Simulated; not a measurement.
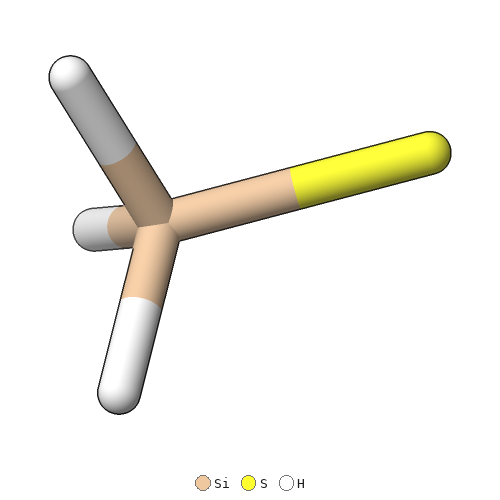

The picture comes from a calculation with the program.

Rendered structure (stick style). Every bond is drawn as one stick, whatever its order.

State: neutral, doublet.

Describe the molecule.

Formula H3SSi. SMILES: `[SiH3][S]`. Among its groups: Si–H bond. It is an open-shell species. Coordination: 1 Si tetrahedral.

Cost: the run behind this (5 atoms in its input) needed 28 s of wall time on 2 threads (processor not recorded). The program was a development build.
